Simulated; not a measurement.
# Offsets and T(E) for MgO/LiF, part 4 of 5

Is the second crystal in MgO/LiF a barrier for electrons, for holes, or both? The lead is MgO rock salt(001) and the layer set into it LiF rock salt(001), on a common net of side 2.878 Å (-4.2 % and +0.0 % against typed lattice constants near PBE's). Layer spacings come from each crystal relaxed along the normal on that net, and the joins take the mean spacing. The first steps treat the bulk crystals alone. LDA has lattice constants of its own, so the true strain differs.

LDA DFT, plane waves, PAW files (the session's first sound run).

So far. Step 9 (T(E) of the stack, stack MgO 9 / LiF 8, barrier …): At the listed wavevectors the lead's channels close after +0.04 eV and open again at +5.43 eV (grid energies). At +5.63 eV, 0.2 eV over the upper of these grid energies, the mean transmission is 0.80, and at -0.16 eV it is 3.0e-16.

The structure was built from a prototype and need not be the compound's stable phase.

## Step 11: Band offsets

This step: Band offsets by the line-up of averaged potentials, LDA DFT, plane waves, PAW files.

The middles of both crystals in the thickest stack are taken as bulk-like. The averaged potential there ties each bulk run's band edges to one scale.

align.yaml

```yaml
offset:
  left: { bulk: { run: MgO.run }, window: [6.799, 11.014], period: 2.1074 }
  right: { bulk: { run: LiF.run }, window: [24.164, 27.98], period: 1.9081 }
  interface: { run: b8.run, axis: 3 }
```

On the command line:

```sh
dft align-bands align.yaml -- --threads 4 --pin off
```

Numbers of over 12 decimals in the logs are rounded to 6 here.

Log:

```text
valence offset -3.652 eV, conduction offset +0.124 eV (right less left)
  left: levels by lda on the potential of lda; from 6.80 to 11.01 Å its average varies by 0.0003 eV and climbs by +0.0001; the bulk's density to 0.00 %
  right: levels by lda on the potential of lda; from 24.16 to 27.98 Å its average varies by 0.0004 eV and climbs by +0.0002; the bulk's density to 0.00 %
  line-up +2.8549 eV
```

Run time: 0.09 s. Hardware: 4 threads of Arm Neoverse V1, shared host.

This step gave:

| Item | Value |
| --- | --- |
| valence-band offset | -3.652 eV |
| conduction-band offset | 0.1239 eV |
| line-up of the mean potentials | 2.855 eV |
| climb of the potential across the left window | 7.18e-5 eV |
| climb of the potential across the right window | 1.67e-4 eV |

The valence offset is -3.65 eV. Inside the windows the averaged potential varies by 4.0e-4 eV at most, within the program's limit of 0.03 eV. By hand: the valence edge lies +5.661 eV from the mean potential in the first crystal and -0.847 eV in the second, and the means differ by +2.855 eV across the join, so the offset is (-0.847) − (+5.661) + (+2.855) = -3.652 eV.

## Step 12: The alignment as a diagram

This step: Band alignment, LDA DFT, plane waves, PAW files.

No new run: the edges on one scale.

Band alignment, in eV, zero at the valence edge of the left side:

```
           conduction bottom  valence top
MgO (LDA)               5.29         0.00
LiF (LDA)               5.42        -3.65
```

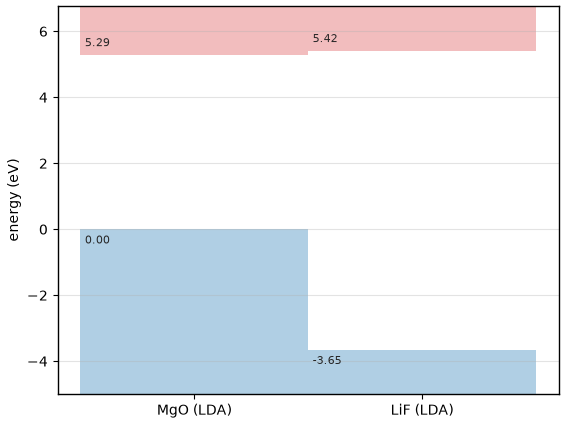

Band alignment. Shaded: valence and conduction bands.

## Step 13: Relaxation

This step: LDA DFT, plane waves, PAW files.

The stack is relaxed at a fixed cell, since the spacings at the joins were only estimated. The total length stays as laid. The atoms in the middle of the lead are held.

input.yaml

```yaml
crystal:
  lattice:
    - [2.878, 0.0, 0.0]
    - [0.0, 2.878, 0.0]
    - [1.439, 1.439, 34.2307639739]
  atoms:
    - { symbol: O, position: [0.0, 0.0, 0.0] }
    - { symbol: Mg, position: [0.5, 0.5, 0.0] }
    - { symbol: O, position: [0.4692181818, 0.4692181818, 0.0615636363] }
    - { symbol: Mg, position: [-0.0307818182, -0.0307818182, 0.0615636363] }
    - { symbol: O, position: [-0.0615636363, -0.0615636363, 0.1231272726] }
    - { symbol: Mg, position: [0.4384363637, 0.4384363637, 0.1231272726] }
    - { symbol: O, position: [0.4076545455, 0.4076545455, 0.1846909089] }
    - { symbol: Mg, position: [-0.0923454545, -0.0923454545, 0.1846909089] }
    - { symbol: O, position: [-0.1231272726, -0.1231272726, 0.2462545452] }
    - { symbol: Mg, position: [0.3768727274, 0.3768727274, 0.2462545452] }
    - { symbol: O, position: [0.3460909092, 0.3460909092, 0.3078181815] }
    - { symbol: Mg, position: [-0.1539090908, -0.1539090908, 0.3078181815] }
    - { symbol: O, position: [-0.1846909089, -0.1846909089, 0.3693818179] }
    - { symbol: Mg, position: [0.3153090911, 0.3153090911, 0.3693818179] }
    - { symbol: O, position: [0.2845272729, 0.2845272729, 0.4309454542] }
    - { symbol: Mg, position: [-0.2154727271, -0.2154727271, 0.4309454542] }
    - { symbol: O, position: [-0.2462545452, -0.2462545452, 0.4925090905] }
    - { symbol: Mg, position: [0.2537454548, 0.2537454548, 0.4925090905] }
    - { symbol: F, position: [0.2244193184, 0.2244193184, 0.5511613632] }
    - { symbol: Li, position: [-0.2755806816, -0.2755806816, 0.5511613632] }
    - { symbol: F, position: [-0.3034511362, -0.3034511362, 0.6069022724] }
    - { symbol: Li, position: [0.1965488638, 0.1965488638, 0.6069022724] }
    - { symbol: F, position: [0.1686784092, 0.1686784092, 0.6626431815] }
    - { symbol: Li, position: [-0.3313215908, -0.3313215908, 0.6626431815] }
    - { symbol: F, position: [-0.3591920453, -0.3591920453, 0.7183840907] }
    - { symbol: Li, position: [0.1408079547, 0.1408079547, 0.7183840907] }
    - { symbol: F, position: [0.1129375001, 0.1129375001, 0.7741249998] }
    - { symbol: Li, position: [-0.3870624999, -0.3870624999, 0.7741249998] }
    - { symbol: F, position: [-0.4149329545, -0.4149329545, 0.829865909] }
    - { symbol: Li, position: [0.0850670455, 0.0850670455, 0.829865909] }
    - { symbol: F, position: [0.0571965909, 0.0571965909, 0.8856068181] }
    - { symbol: Li, position: [-0.4428034091, -0.4428034091, 0.8856068181] }
    - { symbol: F, position: [-0.4706738636, -0.4706738636, 0.9413477273] }
    - { symbol: Li, position: [0.0293261364, 0.0293261364, 0.9413477273] }
kpoints:
  mp_grid: { grid: [8, 8, 1] }
scf:
  occupations: { method: fixed }
  max_iter: 120
hamiltonian:
  xc: lda
relax:
  f_tol: 0.03
  max_steps: 40
  constraints: [{ sites: [2, 3, 4, 5, 6, 7, 8, 9, 10, 11, 12, 13, 14, 15] }]
output:
  forces: true
```

On the command line:

```sh
dft run input.yaml --threads 4 --pin off --max-ram 10240MiB --backend cpu --events-out ev --progress --plain --runs-dir out
```

Log:

```text
[...]
Crystal: 34 atoms, lattice volume = 283.529 Å³
Basis set: ecut = 420 eV, 5543 PW (Γ)
Bands: 146, of which v1, the nominal top of the filled ones, is band 112 counted from 1 (111 counted from 0)
Symmetry: 4 space group operations
k-points: 21 of 64
[...]
SCF iter   1: F=—  HF=-30129.982169 eV  |F-HF|=—  |Δ(HF+E_count)|=         —  Δρ=2.06e-2  dr2=9.56e-1  ethr=1.77e-3  ⟨swp⟩=5.4  Hψ=9698  notcnv=0  defer=648
[...]
SCF iter   7: F=-30129.604127 eV  HF=-30129.604127 eV  |F-HF|=4.24e-7  |Δ(HF+E_count)|=   8.43e-6  Δρ=2.14e-5  dr2=1.04e-6  ethr=1.00e-8  ⟨swp⟩=4.0  Hψ=7909  notcnv=0
SCF 1 converged in 7 iterations: F = -30129.604127 eV  dr2 = 1.04e-6
[...]
relax step   1: F+E_penalty+E_count = -30129.60412672 eV  Δ(F+E_penalty+E_count) = +0.000e0 eV  max|allowed force component| = 5.047e-1 eV/Å  Δτ_max = 0.0000 Å  (7 SCF iters, dr2 threshold 2.25e-5 eV, accepted)
[...]
SCF iter   4: F=-30129.623103 eV  HF=-30129.623106 eV  |F-HF|=2.97e-6  |Δ(HF+E_count)|=   1.83e-6  Δρ=4.49e-5  dr2=3.76e-6  ethr=5.38e-9  ⟨swp⟩=4.0  Hψ=9102  notcnv=0
SCF 2 converged in 4 iterations: F = -30129.623103 eV  dr2 = 3.76e-6
relax step   2: F+E_penalty+E_count = -30129.62310333 eV  Δ(F+E_penalty+E_count) = -1.898e-2 eV  max|allowed force component| = 2.937e-1 eV/Å  Δτ_max = 0.0107 Å  (4 SCF iters, dr2 threshold 1.59e-5 eV, accepted)
SCF iter   1: F=—  HF=-30129.634024 eV  |F-HF|=—  |Δ(HF+E_count)|=         —  Δρ=1.52e-3  dr2=3.26e-3  ethr=1.54e-5  ⟨swp⟩=6.0  Hψ=6026  notcnv=0  defer=588
[...]
SCF iter   4: F=-30129.632607 eV  HF=-30129.632610 eV  |F-HF|=2.95e-6  |Δ(HF+E_count)|=   6.17e-6  Δρ=4.78e-5  dr2=4.60e-6  ethr=2.41e-9  ⟨swp⟩=4.0  Hψ=9607  notcnv=0
SCF 3 converged in 4 iterations: F = -30129.632607 eV  dr2 = 4.60e-6
relax step   3: F+E_penalty+E_count = -30129.63260704 eV  Δ(F+E_penalty+E_count) = -9.504e-3 eV  max|allowed force component| = 2.361e-2 eV/Å  Δτ_max = 0.0158 Å  (4 SCF iters, dr2 threshold 5.39e-6 eV, accepted)
[...]
SCF iter   4: F=-30129.632609 eV  HF=-30129.632609 eV  |F-HF|=5.78e-9  |Δ(HF+E_count)|=   4.78e-8  Δρ=1.98e-6  dr2=8.07e-9  ethr=4.46e-11  ⟨swp⟩=2.1  Hψ=9883  notcnv=0
SCF 4 converged in 4 iterations: F = -30129.632609 eV  dr2 = 8.07e-9
relax step   4: F+E_penalty+E_count = -30129.63260904 eV  Δ(F+E_penalty+E_count) = -1.994e-6 eV  max|allowed force component| = 2.398e-2 eV/Å  Δτ_max = 0.0000 Å  (4 SCF iters, accepted)
SCF converged after 4 iterations
Free energy (F): -30129.632609 eV
[...]
Internal energy: -30129.632609 eV  (E = F + TS)
E sigma→0 (E₀):  -30129.632609 eV
Fermi energy:    6.411364 eV
[...]
--- Forces (eV/Å), atoms counted from 1 ---
  atom   1  O      0.00000105     0.00000105     0.02397821
  atom   2  Mg    -0.00000112    -0.00000112     0.01964648
  atom   3  O      0.00000195     0.00000195     0.05730540
  atom   4  Mg     0.00000306     0.00000306    -0.04649169
  atom   5  O      0.00000012     0.00000012     0.00004280
  atom   6  Mg     0.00000032     0.00000032    -0.00019472
  atom   7  O     -0.00000113    -0.00000113     0.00000275
  atom   8  Mg    -0.00000003    -0.00000003    -0.00001900
  atom   9  O     -0.00000000    -0.00000000     0.00000000
  atom  10  Mg     0.00000000     0.00000000     0.00000000
  atom  11  O      0.00000113     0.00000113    -0.00000275
  atom  12  Mg     0.00000003     0.00000003     0.00001900
  atom  13  O     -0.00000012    -0.00000012    -0.00004280
  atom  14  Mg    -0.00000032    -0.00000032     0.00019472
  atom  15  O     -0.00000195    -0.00000195    -0.05730540
  atom  16  Mg    -0.00000306    -0.00000306     0.04649169
  atom  17  O     -0.00000105    -0.00000105    -0.02397821
  atom  18  Mg     0.00000112     0.00000112    -0.01964648
  atom  19  F     -0.00000254    -0.00000254     0.01356692
  atom  20  Li     0.00000277     0.00000277     0.00139333
  atom  21  F      0.00000005     0.00000005     0.02207331
  atom  22  Li    -0.00000042    -0.00000042     0.00633466
  atom  23  F      0.00000099     0.00000099     0.00605371
  atom  24  Li    -0.00000067    -0.00000067    -0.00450557
  atom  25  F     -0.00000064    -0.00000064    -0.00953463
  atom  26  Li     0.00000051     0.00000051     0.00488202
  atom  27  F      0.00000064     0.00000064     0.00953463
  atom  28  Li    -0.00000051    -0.00000051    -0.00488202
  atom  29  F     -0.00000099    -0.00000099    -0.00605371
  atom  30  Li     0.00000067     0.00000067     0.00450557
  atom  31  F     -0.00000005    -0.00000005    -0.02207331
  atom  32  Li     0.00000042     0.00000042    -0.00633466
  atom  33  F      0.00000254     0.00000254    -0.01356692
  atom  34  Li    -0.00000277    -0.00000277    -0.00139333
  max |Σ_I F_I| component: 6.07e-18 eV/Å
--- Relaxed structure (4 steps of the walk, 4 accepted, 0 SCFs on fresh bases) ---
  F+E_penalty+E_count = -30129.63260904 eV   max|allowed force component| = 2.398e-2 eV/Å
  atoms:
    - { symbol: O, position: [0.000151548, 0.000151548, -0.000301524] }
    - { symbol: Mg, position: [0.499777, 0.499777, 0.000447471] }
    - { symbol: O, position: [0.469218, 0.469218, 0.061564] }
    - { symbol: Mg, position: [-0.030782, -0.030782, 0.061564] }
    - { symbol: O, position: [-0.061564, -0.061564, 0.123127] }
    - { symbol: Mg, position: [0.438436, 0.438436, 0.123127] }
    - { symbol: O, position: [0.407655, 0.407655, 0.184691] }
    - { symbol: Mg, position: [-0.092345, -0.092345, 0.184691] }
    - { symbol: O, position: [-0.123127, -0.123127, 0.246255] }
    - { symbol: Mg, position: [0.376873, 0.376873, 0.246255] }
    - { symbol: O, position: [0.346091, 0.346091, 0.307818] }
    - { symbol: Mg, position: [-0.153909, -0.153909, 0.307818] }
    - { symbol: O, position: [-0.184691, -0.184691, 0.369382] }
    - { symbol: Mg, position: [0.315309, 0.315309, 0.369382] }
    - { symbol: O, position: [0.284527, 0.284527, 0.430945] }
    - { symbol: Mg, position: [-0.215473, -0.215473, 0.430945] }
    - { symbol: O, position: [-0.246406, -0.246406, 0.492811] }
    - { symbol: Mg, position: [0.253968, 0.253968, 0.492062] }
    - { symbol: F, position: [0.224042, 0.224042, 0.551913] }
    - { symbol: Li, position: [-0.275300, -0.275300, 0.550598] }
    - { symbol: F, position: [-0.303472, -0.303472, 0.606944] }
    - { symbol: Li, position: [0.196371, 0.196371, 0.607257] }
    - { symbol: F, position: [0.168621, 0.168621, 0.662758] }
    - { symbol: Li, position: [-0.331360, -0.331360, 0.662719] }
    - { symbol: F, position: [-0.359219, -0.359219, 0.718438] }
    - { symbol: Li, position: [0.140795, 0.140795, 0.718410] }
    - { symbol: F, position: [0.112964, 0.112964, 0.774072] }
    - { symbol: Li, position: [-0.387049, -0.387049, 0.774099] }
    - { symbol: F, position: [-0.414876, -0.414876, 0.829751] }
    - { symbol: Li, position: [0.085105, 0.085105, 0.829790] }
    - { symbol: F, position: [0.057218, 0.057218, 0.885565] }
    - { symbol: Li, position: [-0.442626, -0.442626, 0.885252] }
    - { symbol: F, position: [-0.470297, -0.470297, 0.940596] }
    - { symbol: Li, position: [0.029046, 0.029046, 0.941911] }
```

Elapsed: 35 s, on 4 threads; peak memory 1.4 GiB.

Step by step:

```
step  energy less that of the first step (eV)  largest force component (eV/Å)
   1                                   0.0000                          0.5047
   2                                  -0.0190                          0.2937
   3                                  -0.0285                          0.0236
   4                                  -0.0285                          0.0240
```

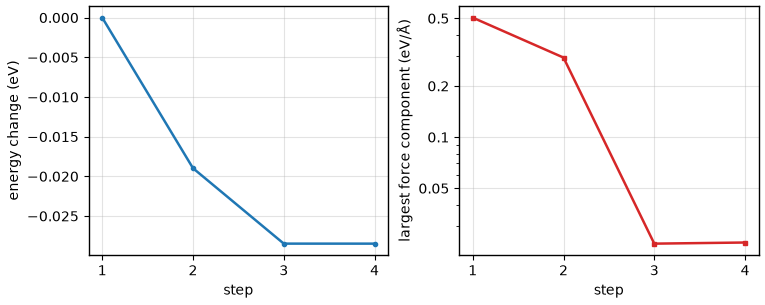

Energy and largest force along the relaxation.

The atoms that moved most (Å):

```
atom     dx     dy      dz  length
 F33  0.000  0.000  -0.026   0.026
 F19  0.000  0.000   0.026   0.026
Li20  0.000  0.000  -0.019   0.019
Li34  0.000  0.000   0.019   0.019
Mg18  0.000  0.000  -0.015   0.015
 Mg2  0.000  0.000   0.015   0.015
Li32  0.000  0.000  -0.012   0.012
Li22  0.000  0.000   0.012   0.012
```

This step gave:

```yaml
free_energy: -30129.6326 eV
fermi_energy: 6.411 eV
```

The largest force component on a free atom ends at 0.024 eV/Å.

## Step 14: T(E) with relaxed joins, stack MgO 9 / LiF 8, barrier thickness 15.36 Å

This step: LDA DFT, plane waves, PAW files; ballistic transmission by layer matching, the first crystal as both leads.

T(E) again on the relaxed positions.

input.yaml

```yaml
crystal:
  lattice:
    - [2.878, 0.0, 0.0]
    - [0.0, 2.878, 0.0]
    - [1.439, 1.439, 34.2307639739]
  atoms:
    - { symbol: O, position: [0.0001515476, 0.0001515476, -0.0003015241] }
    - { symbol: Mg, position: [0.4997769799, 0.4997769799, 0.0004474712] }
    - { symbol: O, position: [0.4692181819, 0.4692181819, 0.0615636363] }
    - { symbol: Mg, position: [-0.0307818181, -0.0307818181, 0.0615636363] }
    - { symbol: O, position: [-0.0615636363, -0.0615636363, 0.1231272726] }
    - { symbol: Mg, position: [0.4384363637, 0.4384363637, 0.1231272726] }
    - { symbol: O, position: [0.4076545455, 0.4076545455, 0.1846909089] }
    - { symbol: Mg, position: [-0.0923454545, -0.0923454545, 0.1846909089] }
    - { symbol: O, position: [-0.1231272726, -0.1231272726, 0.2462545452] }
    - { symbol: Mg, position: [0.3768727274, 0.3768727274, 0.2462545452] }
    - { symbol: O, position: [0.3460909092, 0.3460909092, 0.3078181815] }
    - { symbol: Mg, position: [-0.1539090908, -0.1539090908, 0.3078181815] }
    - { symbol: O, position: [-0.1846909089, -0.1846909089, 0.3693818179] }
    - { symbol: Mg, position: [0.3153090911, 0.3153090911, 0.3693818179] }
    - { symbol: O, position: [0.2845272729, 0.2845272729, 0.4309454542] }
    - { symbol: Mg, position: [-0.2154727271, -0.2154727271, 0.4309454542] }
    - { symbol: O, position: [-0.2464060928, -0.2464060928, 0.4928106146] }
    - { symbol: Mg, position: [0.2539684749, 0.2539684749, 0.4920616193] }
    - { symbol: F, position: [0.2240421798, 0.2240421798, 0.5519130969] }
    - { symbol: Li, position: [-0.2753001019, -0.2753001019, 0.5505981609] }
    - { symbol: F, position: [-0.30347221, -0.30347221, 0.6069439672] }
    - { symbol: Li, position: [0.1963711648, 0.1963711648, 0.6072570775] }
    - { symbol: F, position: [0.1686211932, 0.1686211932, 0.6627576951] }
    - { symbol: Li, position: [-0.3313595293, -0.3313595293, 0.6627190044] }
    - { symbol: F, position: [-0.3592188918, -0.3592188918, 0.718437536] }
    - { symbol: Li, position: [0.1407947179, 0.1407947179, 0.7184104316] }
    - { symbol: F, position: [0.1129643465, 0.1129643465, 0.7740715545] }
    - { symbol: Li, position: [-0.3870492631, -0.3870492631, 0.7740986589] }
    - { symbol: F, position: [-0.4148757385, -0.4148757385, 0.8297513954] }
    - { symbol: Li, position: [0.0851049841, 0.0851049841, 0.8297900861] }
    - { symbol: F, position: [0.0572176648, 0.0572176648, 0.8855651233] }
    - { symbol: Li, position: [-0.4426257101, -0.4426257101, 0.885252013] }
    - { symbol: F, position: [-0.470296725, -0.470296725, 0.9405959936] }
    - { symbol: Li, position: [0.0290455567, 0.0290455567, 0.9419109296] }
kpoints:
  mp_grid: { grid: [8, 8, 1] }
scf:
  occupations: { method: fixed }
  max_iter: 120
hamiltonian:
  xc: lda
output:
  eigenvalues: true
  dos: null
  transmission:
    leads: [[8, 10]]
    kpoints: [[0.0, 0.0]]
    e_range: [-1.5, 7.3]
    de: 0.11
  write_potential: true
  write_density: true
  volumetric_format: npy
checkpoint:
  write: relaxed.run
  compress: false
  write_wavefunctions: false
```

Log:

```text
Warning: the atoms were moved onto the symmetric positions of the space group found under crystal.symmetry.tolerance 1.0e-5 (fractional; no operation is sought that the atoms, as they stand in a round, miss by more than twice it, and no atom is moved by as much as it), and the run uses the moved positions. Before a round's move an operation carried an atom to 1.04e-5 Å from where it should land, the largest such dist [...]
[...]
Crystal: 34 atoms, lattice volume = 283.529 Å³
Basis set: ecut = 420 eV, 5543 PW (Γ)
Bands: 146, of which v1, the nominal top of the filled ones, is band 112 counted from 1 (111 counted from 0)
Symmetry: 4 space group operations
k-points: 21 of 64
[...]
SCF iter   1: F=—  HF=-30129.992540 eV  |F-HF|=—  |Δ(HF+E_count)|=         —  Δρ=2.06e-2  dr2=9.16e-1  ethr=1.77e-3  ⟨swp⟩=5.3  Hψ=11077  notcnv=0  defer=638
[...]
SCF iter   9: F=-30129.632609 eV  HF=-30129.632609 eV  |F-HF|=1.53e-10  |Δ(HF+E_count)|=   4.20e-8  Δρ=2.19e-6  dr2=7.30e-9  ethr=4.46e-11  ⟨swp⟩=15.0  Hψ=17638  notcnv=0
SCF 1 converged in 9 iterations: F = -30129.632609 eV  dr2 = 7.30e-9
[...]
transmission: 8 of 53 steps passed
transmission: 12 of 53 steps passed
[...]
transmission: 53 of 53 steps passed
SCF converged after 9 iterations
Free energy (F): -30129.632609 eV
[...]
Internal energy: -30129.632609 eV  (E = F + TS)
E sigma→0 (E₀):  -30129.632609 eV
Fermi energy:    6.411384 eV
[...]
--- Band table (eV; the first three rows and the last of 21) ---
  k-point 0: bands = [... 108 lower, 6.3369, 6.3413, 6.4114, 6.4114, 11.9170, 12.2758, 12.6835, 13.0141, ... 30 higher]
  k-point 1: bands = [... 108 lower, 6.2469, 6.2991, 6.3397, 6.3641, 12.5166, 12.7690, 13.0090, 13.2995, ... 30 higher]
  k-point 2: bands = [... 108 lower, 6.0249, 6.1042, 6.1921, 6.2302, 13.6735, 13.7201, 13.7713, 13.8844, ... 30 higher]
  k-point 20: bands = [... 108 lower, 4.9758, 5.0120, 5.3122, 5.3150, 15.4768, 15.4768, 15.8923, 15.8923, ... 30 higher]
--- Transmission ---
  basis      : 69 plane waves across, 53 finite elements along
  points     : 1, as listed
[...]
channels       : 0.000000e0 a spin
[...]
slowest decay  : 0.3504 /Å at (0.0000, 0.0000)
  junction   : crystal 0 to crystal 0, 8.79 to 40.91 Å
    transmission   : 0.000000e0 a spin
[...]
```

Run time: 21 s. Hardware: 4 threads; peak memory 1.4 GiB.

Numbers from this step:

```yaml
gap_on_the_k_mesh: 5.506 eV
```

One spin. Table of transmission, mean over the listed wavevectors by energy, zero at the highest filled level on the SCF mesh:

```
energy (eV)  transmission, mean over the listed wavevectors
     -1.500                                         6.9e-13
     -0.950                                         6.1e-13
     -0.510                                         1.1e-13
      0.040                                         1.5e-15
      0.480                                               0
      1.030                                               0
      1.470                                               0
      2.020                                               0
      2.460                                               0
      3.010                                               0
      3.450                                               0
      4.000                                               0
      4.550                                               0
      4.990                                               0
      5.540                                          1.6e-5
      5.980                                         0.00139
      6.420                                           0.942
      6.530                                           0.676
      6.970                                           1.000
```

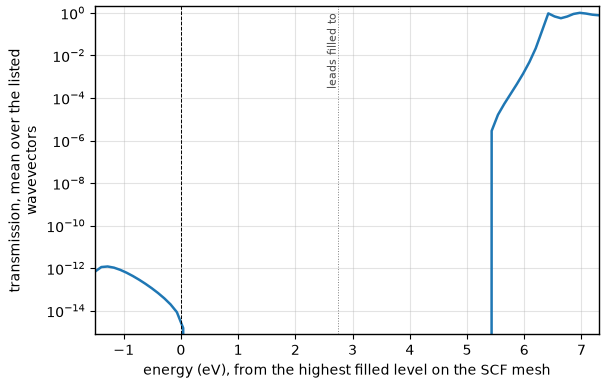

Transmission, mean over the listed wavevectors, plotted against energy.

At the listed wavevectors the lead's channels close after +0.04 eV and open again at +5.43 eV (grid energies). At +5.63 eV, 0.2 eV over the upper of these grid energies, the mean transmission is 4.6e-5, and at -0.16 eV it is 1.8e-14.

(Continued in part 5 of 5.)

[Logs are printed without paths, hosts, clocks, repeated set-up lines and the standing remarks that a program may print on its own settings, such as how far it seeks lower states.]

[Hosts, paths, dates, database ids (printed as entryN), source tags and the programs' standing remarks are cut or masked in the printed files.]
